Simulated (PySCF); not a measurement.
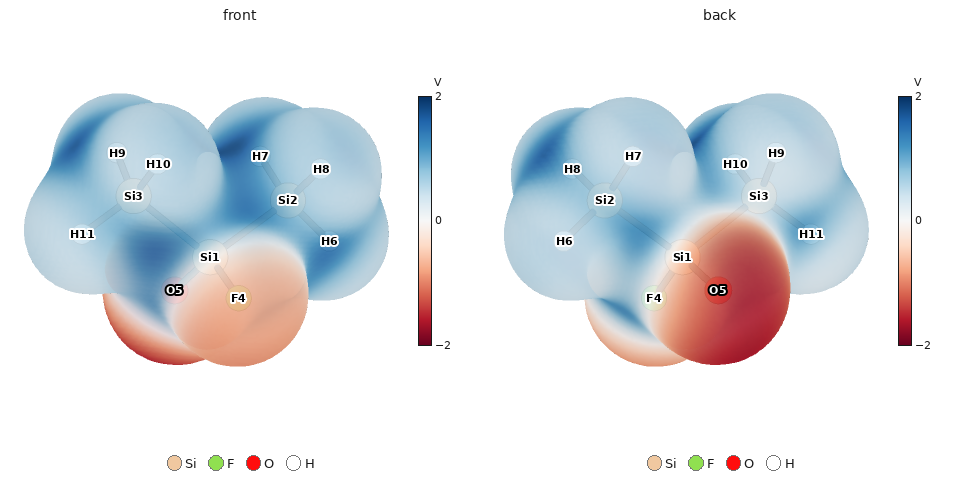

Figure. FH₆OSi₃ (SMILES [O][Si](F)([SiH3])[SiH3]) (doublet). The molecular electrostatic potential painted on the density surface at 0.002 e/bohr³, seen from the front and from behind; red is negative and blue positive.

Geometry: PBE0-D3(BJ)/def2-SVP.

All numbers below come from UKS B3LYP, IGLO-III on F O Si, pcH-1 on H, non-relativistic, mean-field spin-orbit, GIAO in PySCF 2.14.0, density-fitted response routines.

```xyz
11

Si   -0.0581    0.9497    0.0780
Si   -1.9088   -0.4303   -0.4195
Si    1.9339   -0.3014    0.3857
F    -0.3966    1.7786    1.4384
O     0.3190    1.7922   -1.2412
H    -3.0649    0.4224   -0.8194
H    -1.5068   -1.3350   -1.5349
H    -2.2478   -1.2278    0.7965
H     2.0615   -1.2092   -0.7901
H     1.8089   -1.0980    1.6433
H     3.0920    0.6322    0.4717
```

Question: Describe the electrostatic potential map.

Answer: The most negative region (about −1.6 V) lies over O5, the most positive (about +1.8 V) over Si2 and Si3. O5 is a likely acceptor of a hydrogen bond.

Cost: the PySCF run behind this (11 atoms in its input) needed 63 s of wall time on one thread of Arm Neoverse V1, with a peak memory of 0.9 GiB. The host was shared with other jobs, which can slow a run.
